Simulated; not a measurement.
**LuVO3: geometry relaxation (part 1 of 2)**

System: LuVO3 (5 atoms in the cell).
Method: DFT PBE, scalar-relativistic, plane waves, PAW, spin-polarised.

The structure was built on a prototype by a generator; it need not be a known phase. It belongs to a series of runs on one base structure; here: La -> Lu on all its sites, cell and atoms relaxed. Figures and captions count atoms from 1; the log counts them from 0 in places.

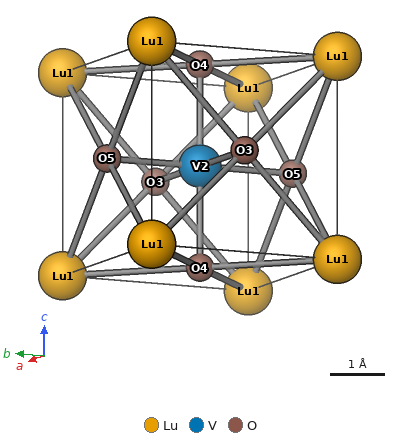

*The input geometry (ball-and-stick view of the cell of the calculation, seen at an oblique angle; atoms are numbered from 1 in the order of the input). An atom can appear more than once, as a periodic image.*

**Input file**
```yaml
crystal:
  lattice:
    - [3.8224538937, 0.0, 0.0]
    - [0.0, 3.8224538937, 0.0]
    - [0.0, 0.0, 3.8224538937]
  atoms:
    - { symbol: Lu, position: [0.0, 0.0, 0.0] }
    - { symbol: V, position: [0.5, 0.5, 0.5], spin: 1.36 }
    - { symbol: O, position: [0.0, 0.5, 0.5] }
    - { symbol: O, position: [0.5, 0.5, 0.0] }
    - { symbol: O, position: [0.5, 0.0, 0.5] }
basis:
  ecutwfc: 420
kpoints:
  mp_grid: { grid: [8, 8, 8] }
hamiltonian:
  xc: pbe
scf:
  occupations: { method: gaussian, width: 0.05 }
  lower_state_search: "off"
output:
  forces: true
  stress: true
  eigenvalues: true
  populations: true
magnetization:
  spin_polarized: true
relax:
  adjacent_minimum: "off"
  f_tol: 0.01
  max_steps: 50
  cell: { stress_tol: 0.1 }
```

Run on 8 threads of Arm Neoverse V2, 24 GiB of memory available, shared host.

Launched with:
```bash
dft run input.yaml --threads 8 --pin off --max-ram 14336MiB --backend cpu --events-out ev --progress --plain --runs-dir out
```

**Log**
```
Lu: projections on atomic orbitals take those of the free atom [Kr 4d10] 4f14 5s2 5p6 5d1 6s2, of charge +0.00 (hamiltonian.pseudopotentials.projection_atoms); the dataset's partial waves leave at most 5.1e-5 of an orbital's norm unspanned inside its sphere
Engine: dft, aarch64-unknown-linux-gnu
Pseudopotentials: kind: paw
Pseudopotential: Lu, paw, valence charge 25, recommended cutoff 420 eV (normal), Lu.paw
Pseudopotential: V, paw, valence charge 13, recommended cutoff 420 eV (normal), V.paw
Pseudopotential: O, paw, valence charge 6, recommended cutoff 420 eV (normal), O.paw
Functional definition: PBE
  parameter kappa = 0.804
  parameter beta = 0.06672455060314922
  exchange = pbe_x(kappa = kappa, mu = beta*pi^2/3)
  correlation = pbe_c(beta = beta)
Crystal: 5 atoms, lattice volume = 55.850 Å³
Basis set: ecut = 420 eV, 1045 PW (Γ), exchange–correlation on 54×54×54 points (8 copies of the dense FFT grid, shifted against one another)
Bands: 35, of which v1, the nominal top of the filled ones, is band 28 counted from 1 (27 counted from 0)
Symmetry: 48 space group operations
Space group: Pm-3m (ITA 221), of the structure as read, at distance tolerance 3.8e-5 Å
Magnetic group: BNS 221.92 (UNI 1594), of the structure as read, at distance tolerance 3.8e-5 Å
k-points: 35 of 512
Non-local potential: Lu, projectors of the file, l = 0: 3, l = 1: 2, l = 2: 2, l = 3: 3
Non-local potential: V, projectors of the file, l = 0: 3, l = 1: 2, l = 2: 3, l = 3: 1
Non-local potential: O, projectors of the file, l = 0: 2, l = 1: 2, l = 2: 1
PAW form: soft (Blöchl's): semilocal exchange-correlation on the pseudo side does not see the compensation charge
PAW one-centre angular grid: Lu, 590 points (default); XC on 64 Gauss nodes
PAW one-centre angular grid: V, 590 points (default); XC on 64 Gauss nodes
PAW one-centre angular grid: O, 110 points (default); XC on 64 Gauss nodes
Initial density: superposition of atomic densities (chi_scale 0.1, normalization cell, long waves kept (reshape's long-wave potential 0.00 eV rms))
Starting moments: Σ|m| = 1.36 μB on 1 of 5 sites
Initial wavefunctions: pseudopotential atomic-orbital guess
Functional: x = pbe(κ = 0.804, μ = 0.2195149727645171), c = pbe(β = 0.06672455060314922)
SCF iter   1: F=—  HF=-19353.323791 eV  |F-HF|=—  |Δ(HF+E_count)|=         —  Δρ=5.27e-2 (↑4.85e-2 ↓5.27e-2)  dr2=4.21e0  dr2_m=1.93e-1  M=1.013 μB ∫|m|=1.078 μB  β_m=0.30  ethr=3.10e-3  ⟨swp⟩=5.6  Hψ=10420  notcnv=0  defer=2
preconditioner: auto → Kerker (q_TF=auto, 2.730 Å⁻¹)  [metal: Δε(μ)=0.041 eV  Ē_g=13.980 eV  σ=0.050 eV  W_gap=0.41  n_scr=18 (ndim 8)  ℏωp=33.7 eV  f_vac=0.000  D(μ)=4.22/eV (n_scr^D=56)]
spin=Collinear: Kerker preconditioning applied to the charge; magnetization (m = ρ↑ − ρ↓) channel mixes plain (no charge-response kernel on spin).
SCF iter   2: F=—  HF=-19352.593057 eV  |F-HF|=—  |Δ(HF+E_count)|=   7.31e-1  Δρ=3.13e-2 (↑3.04e-2 ↓3.13e-2)  dr2=1.52e0  dr2_m=9.77e-2  M=1.042 μB ∫|m|=1.088 μB  β_m=0.30  ethr=3.10e-3  ⟨swp⟩=2.9  Hψ=4899  notcnv=0  defer=117
SCF iter   3: F=—  HF=-19352.216238 eV  |F-HF|=—  |Δ(HF+E_count)|=   3.77e-1  Δρ=1.53e-2 (↑1.53e-2 ↓1.45e-2)  dr2=3.49e-1  dr2_m=3.58e-2  M=1.128 μB ∫|m|=1.162 μB  β_m=0.30  ethr=2.71e-3  ⟨swp⟩=2.5  Hψ=4679  notcnv=0  defer=117
SCF iter   4: F=—  HF=-19352.121306 eV  |F-HF|=—  |Δ(HF+E_count)|=   9.49e-2  Δρ=7.44e-3 (↑7.28e-3 ↓7.44e-3)  dr2=5.41e-2  dr2_m=1.37e-2  M=1.178 μB ∫|m|=1.206 μB  β_m=1.00  ethr=6.23e-4  ⟨swp⟩=3.7  Hψ=6886  notcnv=0  defer=112
SCF iter   5: F=—  HF=-19352.167647 eV  |F-HF|=—  |Δ(HF+E_count)|=   4.63e-2  Δρ=5.17e-3 (↑5.17e-3 ↓4.94e-3)  dr2=2.96e-2  dr2_m=2.27e-3  M=1.248 μB ∫|m|=1.273 μB  β_m=1.00  ethr=9.66e-5  ⟨swp⟩=3.0  Hψ=6157  notcnv=0  defer=113
SCF iter   6: F=—  HF=-19352.174007 eV  |F-HF|=—  |Δ(HF+E_count)|=   6.36e-3  Δρ=3.36e-3 (↑3.28e-3 ↓3.36e-3)  dr2=1.48e-2  dr2_m=2.70e-4  M=1.270 μB ∫|m|=1.295 μB  β_m=1.00  ethr=5.29e-5  ⟨swp⟩=2.4  Hψ=4825  notcnv=0  defer=112
SCF iter   7: F=—  HF=-19352.176409 eV  |F-HF|=—  |Δ(HF+E_count)|=   2.40e-3  Δρ=1.81e-3 (↑1.81e-3 ↓1.81e-3)  dr2=5.74e-3  dr2_m=2.89e-4  M=1.287 μB ∫|m|=1.311 μB  β_m=1.00  ethr=2.65e-5  ⟨swp⟩=2.7  Hψ=5419  notcnv=0  defer=110
SCF iter   8: F=—  HF=-19352.174455 eV  |F-HF|=—  |Δ(HF+E_count)|=   1.95e-3  Δρ=5.08e-4 (↑5.03e-4 ↓5.08e-4)  dr2=3.49e-4  dr2_m=3.01e-5  M=1.293 μB ∫|m|=1.317 μB  β_m=1.00  ethr=1.02e-5  ⟨swp⟩=2.3  Hψ=4331  notcnv=0  defer=111
SCF iter   9: F=—  HF=-19352.176764 eV  |F-HF|=—  |Δ(HF+E_count)|=   2.31e-3  Δρ=7.75e-4 (↑7.42e-4 ↓7.75e-4)  dr2=8.29e-4  dr2_m=9.98e-6  M=1.297 μB ∫|m|=1.321 μB  β_m=0.30  ethr=6.24e-7  ⟨swp⟩=3.0  Hψ=5667  notcnv=0  defer=111
Mixer restart at iter 9: flushing history
spin-set hold released at iteration 9 (site moments contracting): the magnetisation degrees of freedom join the quasi-Newton model from the next iteration; the mixer history was flushed
SCF iter  10: F=—  HF=-19352.177216 eV  |F-HF|=—  |Δ(HF+E_count)|=   4.52e-4  Δρ=6.68e-4 (↑6.56e-4 ↓6.68e-4)  dr2=5.00e-4  dr2_m=4.39e-5  M=1.301 μB ∫|m|=1.325 μB  β_m=0.65  ethr=6.24e-7  ⟨swp⟩=1.7  Hψ=2957  notcnv=0  defer=111
SCF iter  11: F=—  HF=-19352.177761 eV  |F-HF|=—  |Δ(HF+E_count)|=   5.45e-4  Δρ=6.22e-4 (↑4.89e-4 ↓6.22e-4)  dr2=3.73e-5  dr2_m=1.50e-4  M=1.320 μB ∫|m|=1.342 μB  β_m=0.76  ethr=6.24e-7  ⟨swp⟩=2.0  Hψ=4223  notcnv=0  defer=111
SCF iter  12: F=—  HF=-19352.177886 eV  |F-HF|=—  |Δ(HF+E_count)|=   1.25e-4  Δρ=6.46e-4 (↑6.46e-4 ↓5.26e-4)  dr2=2.61e-5  dr2_m=1.70e-4  M=1.334 μB ∫|m|=1.357 μB  β_m=0.88  ethr=6.66e-8  ⟨swp⟩=3.3  Hψ=6098  notcnv=0  defer=111
SCF iter  13: F=—  HF=-19352.178083 eV  |F-HF|=—  |Δ(HF+E_count)|=   1.97e-4  Δρ=1.19e-3 (↑1.19e-3 ↓3.98e-4)  dr2=4.46e-4  dr2_m=3.05e-4  M=1.359 μB ∫|m|=1.382 μB  β_m=0.22  ethr=4.66e-8  ⟨swp⟩=3.2  Hψ=5766  notcnv=0  defer=111
SCF iter  14: F=—  HF=-19352.178143 eV  |F-HF|=—  |Δ(HF+E_count)|=   5.92e-5  Δρ=8.08e-4 (↑8.08e-4 ↓6.84e-4)  dr2=2.76e-5  dr2_m=2.81e-4  M=1.378 μB ∫|m|=1.401 μB  β_m=0.97  ethr=4.66e-8  ⟨swp⟩=3.0  Hψ=5157  notcnv=0  defer=111
SCF iter  15: F=—  HF=-19352.178323 eV  |F-HF|=—  |Δ(HF+E_count)|=   1.80e-4  Δρ=1.06e-3 (↑1.06e-3 ↓8.88e-4)  dr2=6.35e-5  dr2_m=4.71e-4  M=1.399 μB ∫|m|=1.423 μB  β_m=0.99  ethr=4.66e-8  ⟨swp⟩=2.2  Hψ=4287  notcnv=0  defer=111
SCF iter  16: F=—  HF=-19352.178664 eV  |F-HF|=—  |Δ(HF+E_count)|=   3.41e-4  Δρ=1.36e-3 (↑1.36e-3 ↓1.20e-3)  dr2=3.80e-5  dr2_m=8.27e-4  M=1.433 μB ∫|m|=1.457 μB  β_m=0.13  ethr=4.66e-8  ⟨swp⟩=3.0  Hψ=5098  notcnv=0  defer=111
SCF iter  17: F=—  HF=-19352.178416 eV  |F-HF|=—  |Δ(HF+E_count)|=   2.48e-4  Δρ=1.08e-3 (↑9.92e-4 ↓1.08e-3)  dr2=4.72e-5  dr2_m=5.36e-4  M=1.414 μB ∫|m|=1.437 μB  β_m=0.20  ethr=4.66e-8  ⟨swp⟩=2.5  Hψ=4292  notcnv=0  defer=111
SCF iter  18: F=—  HF=-19352.177982 eV  |F-HF|=—  |Δ(HF+E_count)|=   4.34e-4  Δρ=5.56e-4 (↑5.54e-4 ↓5.56e-4)  dr2=5.03e-5  dr2_m=1.47e-4  M=1.361 μB ∫|m|=1.384 μB  β_m=0.48  ethr=4.66e-8  ⟨swp⟩=3.0  Hψ=5494  notcnv=0  defer=111
SCF iter  19: F=—  HF=-19352.177829 eV  |F-HF|=—  |Δ(HF+E_count)|=   1.54e-4  Δρ=5.92e-4 (↑5.92e-4 ↓5.17e-4)  dr2=5.90e-6  dr2_m=1.57e-4  M=1.334 μB ∫|m|=1.357 μB  β_m=0.74  ethr=4.66e-8  ⟨swp⟩=3.0  Hψ=5374  notcnv=0  defer=111
SCF iter  20: F=—  HF=-19352.177831 eV  |F-HF|=—  |Δ(HF+E_count)|=   2.47e-6  Δρ=5.91e-4 (↑5.91e-4 ↓5.13e-4)  dr2=5.92e-6  dr2_m=1.55e-4  M=1.334 μB ∫|m|=1.357 μB  β_m=0.87  ethr=1.05e-8  ⟨swp⟩=1.7  Hψ=2876  notcnv=0  defer=111
SCF iter  21: F=—  HF=-19352.177824 eV  |F-HF|=—  |Δ(HF+E_count)|=   7.56e-6  Δρ=6.01e-4 (↑6.01e-4 ↓5.12e-4)  dr2=7.27e-6  dr2_m=1.58e-4  M=1.333 μB ∫|m|=1.356 μB  β_m=0.06  ethr=1.05e-8  ⟨swp⟩=1.3  Hψ=2426  notcnv=0  defer=111
SCF iter  22: F=—  HF=-19352.177859 eV  |F-HF|=—  |Δ(HF+E_count)|=   3.53e-5  Δρ=5.05e-4 (↑4.82e-4 ↓5.05e-4)  dr2=2.10e-6  dr2_m=1.23e-4  M=1.338 μB ∫|m|=1.360 μB  β_m=0.11  ethr=1.05e-8  ⟨swp⟩=2.6  Hψ=4691  notcnv=0  defer=111
SCF iter  23: F=—  HF=-19352.177764 eV  |F-HF|=—  |Δ(HF+E_count)|=   9.52e-5  Δρ=5.17e-4 (↑4.87e-4 ↓5.17e-4)  dr2=7.90e-6  dr2_m=1.27e-4  M=1.326 μB ∫|m|=1.349 μB  β_m=0.27  ethr=3.75e-9  ⟨swp⟩=3.0  Hψ=5993  notcnv=0  defer=111
SCF iter  24: F=—  HF=-19352.177626 eV  |F-HF|=—  |Δ(HF+E_count)|=   1.37e-4  Δρ=6.96e-4 (↑6.96e-4 ↓6.12e-4)  dr2=5.66e-6  dr2_m=2.18e-4  M=1.312 μB ∫|m|=1.334 μB  β_m=0.03  ethr=3.75e-9  ⟨swp⟩=3.0  Hψ=5450  notcnv=0  defer=111
SCF iter  25: F=—  HF=-19352.177789 eV  |F-HF|=—  |Δ(HF+E_count)|=   1.63e-4  Δρ=5.65e-4 (↑5.65e-4 ↓4.66e-4)  dr2=3.47e-5  dr2_m=1.23e-4  M=1.332 μB ∫|m|=1.355 μB  β_m=0.03  ethr=3.75e-9  ⟨swp⟩=3.1  Hψ=5529  notcnv=0  defer=111
SCF iter  26: F=—  HF=-19352.178124 eV  |F-HF|=—  |Δ(HF+E_count)|=   3.35e-4  Δρ=7.50e-4 (↑7.12e-4 ↓7.50e-4)  dr2=2.61e-5  dr2_m=2.64e-4  M=1.379 μB ∫|m|=1.403 μB  β_m=0.11  ethr=3.75e-9  ⟨swp⟩=3.7  Hψ=6651  notcnv=0  defer=111
SCF iter  27: F=—  HF=-19352.178589 eV  |F-HF|=—  |Δ(HF+E_count)|=   4.65e-4  Δρ=1.28e-3 (↑1.28e-3 ↓1.11e-3)  dr2=3.37e-5  dr2_m=7.25e-4  M=1.426 μB ∫|m|=1.450 μB  β_m=0.12  ethr=3.75e-9  ⟨swp⟩=3.5  Hψ=6505  notcnv=0  defer=111  recentre
SCF iter  28: F=—  HF=-19352.177769 eV  |F-HF|=—  |Δ(HF+E_count)|=   8.20e-4  Δρ=6.14e-4 (↑6.14e-4 ↓5.23e-4)  dr2=7.29e-6  dr2_m=1.65e-4  M=1.326 μB ∫|m|=1.349 μB  β_m=0.11  ethr=3.75e-9  ⟨swp⟩=4.0  Hψ=6889  notcnv=0  defer=112
SCF iter  29: F=—  HF=-19352.177830 eV  |F-HF|=—  |Δ(HF+E_count)|=   6.09e-5  Δρ=6.04e-4 (↑6.04e-4 ↓5.12e-4)  dr2=7.58e-6  dr2_m=1.58e-4  M=1.334 μB ∫|m|=1.357 μB  β_m=0.55  ethr=3.75e-9  ⟨swp⟩=2.2  Hψ=4459  notcnv=0  defer=112
SCF iter  30: F=—  HF=-19352.177809 eV  |F-HF|=—  |Δ(HF+E_count)|=   2.10e-5  Δρ=6.04e-4 (↑6.04e-4 ↓5.14e-4)  dr2=7.28e-6  dr2_m=1.59e-4  M=1.331 μB ∫|m|=1.354 μB  β_m=0.78  ethr=3.75e-9  ⟨swp⟩=2.0  Hψ=3862  notcnv=0  defer=112
SCF iter  31: F=—  HF=-19352.177759 eV  |F-HF|=—  |Δ(HF+E_count)|=   4.93e-5  Δρ=6.15e-4 (↑6.15e-4 ↓5.28e-4)  dr2=6.53e-6  dr2_m=1.67e-4  M=1.325 μB ∫|m|=1.348 μB  β_m=0.89  ethr=3.75e-9  ⟨swp⟩=2.2  Hψ=4309  notcnv=0  defer=112
SCF iter  32: F=—  HF=-19352.177815 eV  |F-HF|=—  |Δ(HF+E_count)|=   5.54e-5  Δρ=5.84e-4 (↑5.84e-4 ↓5.23e-4)  dr2=4.16e-6  dr2_m=1.56e-4  M=1.332 μB ∫|m|=1.355 μB  β_m=0.06  ethr=3.75e-9  ⟨swp⟩=2.4  Hψ=4465  notcnv=0  defer=112
SCF iter  33: F=—  HF=-19352.177858 eV  |F-HF|=—  |Δ(HF+E_count)|=   4.37e-5  Δρ=6.42e-4 (↑6.42e-4 ↓5.27e-4)  dr2=9.66e-6  dr2_m=1.74e-4  M=1.338 μB ∫|m|=1.361 μB  β_m=0.43  ethr=3.75e-9  ⟨swp⟩=2.7  Hψ=4623  notcnv=0  defer=112
SCF iter  34: F=—  HF=-19352.177715 eV  |F-HF|=—  |Δ(HF+E_count)|=   1.43e-4  Δρ=6.53e-4 (↑6.53e-4 ↓5.49e-4)  dr2=9.25e-6  dr2_m=1.84e-4  M=1.320 μB ∫|m|=1.343 μB  β_m=0.02  ethr=3.75e-9  ⟨swp⟩=3.1  Hψ=5564  notcnv=0  defer=112
SCF iter  35: F=—  HF=-19352.177771 eV  |F-HF|=—  |Δ(HF+E_count)|=   5.61e-5  Δρ=5.23e-4 (↑5.23e-4 ↓4.98e-4)  dr2=2.77e-5  dr2_m=1.26e-4  M=1.327 μB ∫|m|=1.350 μB  β_m=0.02  ethr=3.75e-9  ⟨swp⟩=3.0  Hψ=6130  notcnv=0  defer=112
SCF iter  36: F=—  HF=-19352.177878 eV  |F-HF|=—  |Δ(HF+E_count)|=   1.07e-4  Δρ=5.43e-4 (↑5.43e-4 ↓4.90e-4)  dr2=1.14e-5  dr2_m=1.34e-4  M=1.342 μB ∫|m|=1.365 μB  β_m=0.06  ethr=3.75e-9  ⟨swp⟩=3.0  Hψ=6024  notcnv=0  defer=112
SCF iter  37: F=—  HF=-19352.178834 eV  |F-HF|=—  |Δ(HF+E_count)|=   9.56e-4  Δρ=1.48e-3 (↑1.48e-3 ↓1.28e-3)  dr2=4.46e-5  dr2_m=9.73e-4  M=1.446 μB ∫|m|=1.470 μB  β_m=0.08  ethr=3.75e-9  ⟨swp⟩=4.1  Hψ=7108  notcnv=0  defer=111  recentre
SCF iter  38: F=—  HF=-19352.177667 eV  |F-HF|=—  |Δ(HF+E_count)|=   1.17e-3  Δρ=6.78e-4 (↑6.78e-4 ↓5.88e-4)  dr2=7.40e-6  dr2_m=2.04e-4  M=1.316 μB ∫|m|=1.338 μB  β_m=0.06  ethr=3.75e-9  ⟨swp⟩=4.1  Hψ=7618  notcnv=0  defer=111
SCF iter  39: F=—  HF=-19352.177221 eV  |F-HF|=—  |Δ(HF+E_count)|=   4.47e-4  Δρ=1.21e-3 (↑1.21e-3 ↓1.06e-3)  dr2=1.94e-5  dr2_m=6.56e-4  M=1.293 μB ∫|m|=1.314 μB  β_m=0.03  ethr=3.75e-9  ⟨swp⟩=3.1  Hψ=5888  notcnv=0  defer=111  recentre
SCF iter  40: F=—  HF=-19352.177638 eV  |F-HF|=—  |Δ(HF+E_count)|=   4.18e-4  Δρ=6.99e-4 (↑6.99e-4 ↓6.05e-4)  dr2=7.84e-6  dr2_m=2.17e-4  M=1.313 μB ∫|m|=1.335 μB  β_m=0.23  ethr=3.75e-9  ⟨swp⟩=3.1  Hψ=5786  notcnv=0  defer=111
SCF iter  41: F=—  HF=-19352.177514 eV  |F-HF|=—  |Δ(HF+E_count)|=   1.24e-4  Δρ=8.26e-4 (↑8.26e-4 ↓7.25e-4)  dr2=9.33e-6  dr2_m=3.07e-4  M=1.304 μB ∫|m|=1.326 μB  β_m=0.61  ethr=3.75e-9  ⟨swp⟩=2.7  Hψ=4822  notcnv=0  defer=111
SCF iter  42: F=—  HF=-19352.177439 eV  |F-HF|=—  |Δ(HF+E_count)|=   7.58e-5  Δρ=9.19e-4 (↑9.19e-4 ↓8.12e-4)  dr2=1.10e-5  dr2_m=3.82e-4  M=1.300 μB ∫|m|=1.322 μB  β_m=0.47  ethr=3.75e-9  ⟨swp⟩=2.3  Hψ=4408  notcnv=0  defer=111
SCF iter  43: F=—  HF=-19352.177546 eV  |F-HF|=—  |Δ(HF+E_count)|=   1.08e-4  Δρ=7.81e-4 (↑7.81e-4 ↓6.97e-4)  dr2=7.14e-6  dr2_m=2.78e-4  M=1.306 μB ∫|m|=1.328 μB  β_m=0.15  ethr=3.75e-9  ⟨swp⟩=2.8  Hψ=4858  notcnv=0  defer=111
SCF iter  44: F=—  HF=-19352.177608 eV  |F-HF|=—  |Δ(HF+E_count)|=   6.17e-5  Δρ=7.29e-4 (↑7.29e-4 ↓6.38e-4)  dr2=7.88e-6  dr2_m=2.38e-4  M=1.311 μB ∫|m|=1.333 μB  β_m=0.28  ethr=3.75e-9  ⟨swp⟩=2.2  Hψ=4296  notcnv=0  defer=111
SCF iter  45: F=—  HF=-19352.177826 eV  |F-HF|=—  |Δ(HF+E_count)|=   2.18e-4  Δρ=5.51e-4 (↑5.51e-4 ↓5.32e-4)  dr2=2.24e-6  dr2_m=1.49e-4  M=1.333 μB ∫|m|=1.356 μB  β_m=0.45  ethr=3.75e-9  ⟨swp⟩=3.1  Hψ=5730  notcnv=0  defer=111
SCF iter  46: F=—  HF=-19352.178404 eV  |F-HF|=—  |Δ(HF+E_count)|=   5.78e-4  Δρ=7.79e-4 (↑7.79e-4 ↓6.84e-4)  dr2=8.54e-6  dr2_m=2.73e-4  M=1.377 μB ∫|m|=1.400 μB  ethr=3.75e-9  ⟨swp⟩=8.9  Hψ=14924  notcnv=0
Mixer restart at iter 46: flushing history
iteration 46: the SCF's residuals had fallen too slowly under its mixing. It goes on by minimising its free energy, and can end on another state than longer mixing would; under `scf.algorithm: density_mixing` no SCF does so, but by `scf.convergence.dm_fallback`
SCF iter  47: F=—  HF=-19352.180987 eV  |F-HF|=—  |Δ(HF+E_count)|=   2.58e-3  Δρ=5.45e-4 (↑4.79e-4 ↓5.45e-4)  dr2=2.77e-4  dr2_m=4.96e-5  M=1.522 μB ∫|m|=1.547 μB  ethr=3.75e-9  ⟨swp⟩=6.8  Hψ=20528  notcnv=0
SCF iter  48: F=—  HF=-19352.180959 eV  |F-HF|=—  |Δ(HF+E_count)|=   2.71e-5  Δρ=9.15e-5 (↑9.15e-5 ↓8.81e-5)  dr2=5.75e-6  dr2_m=1.70e-6  M=1.524 μB ∫|m|=1.551 μB  ethr=3.75e-9  ⟨swp⟩=5.4  Hψ=13391  notcnv=0
SCF iter  49: F=—  HF=-19352.180958 eV  |F-HF|=—  |Δ(HF+E_count)|=   1.75e-6  Δρ=5.86e-6 (↑5.86e-6 ↓3.64e-6)  dr2=1.77e-8  dr2_m=8.96e-9  M=1.525 μB ∫|m|=1.552 μB  ethr=1.79e-10  ⟨swp⟩=5.8  Hψ=12337  notcnv=0
SCF iter  50: F=-19352.180958 eV  HF=-19352.180958 eV  |F-HF|=6.80e-10  |Δ(HF+E_count)|=   1.36e-9  Δρ=6.05e-7 (↑3.66e-7 ↓6.05e-7)  dr2=2.85e-10  dr2_m=4.87e-11  M=1.525 μB ∫|m|=1.552 μB  ethr=3.16e-11  ⟨swp⟩=3.0  Hψ=9887  notcnv=0
SCF iter  51: F=-19352.180958 eV  HF=-19352.180958 eV  |F-HF|=6.77e-10  |Δ(HF+E_count)|=    0.00e0  Δρ=6.05e-7 (↑3.65e-7 ↓6.05e-7)  dr2=2.84e-10  dr2_m=4.86e-11  M=1.525 μB ∫|m|=1.552 μB  ethr=1.00e-12  ⟨swp⟩=2.1  Hψ=9692  notcnv=0
SCF 1 converged in 51 iterations: F = -19352.180958 eV  dr2 = 2.84e-10
  greatest PAW one-centre occupation: 1.000 electrons in one spin orbital (limit 2), on the V atom at site 1 (counted from 0), in its partial waves of l = 0
relax step   1: F+E_penalty+E_count = -19352.18095770 eV  Δ(F+E_penalty+E_count) = +0.000e0 eV  max|allowed force component| = 2.125e-29 eV/Å  Δτ_max = 0.0000 Å  P = -0.830 GPa  Ω = 55.850 Å³  (51 SCF iters, dr2 threshold 1.00e-7 eV, accepted)
Crystal: 5 atoms, lattice volume = 55.661 Å³
Initial density: handed on by an earlier stage of this run
Starting moments: Σ|m| = 1.36 μB on 1 of 5 sites; this step starts from the density that it was given
Initial wavefunctions: those handed on with the density
iter 1 solved again at ethr=1.06e-7 eV; its pass at ethr=3.10e-3 eV (dr2=5.95e-5 eV) is discarded
```

Time and hardware: the PBE cell relaxation behind this (5 atoms in its input) took 16 s (wall time) on 8 threads of Arm Neoverse V2. The machine was shared, and the program was a development build.
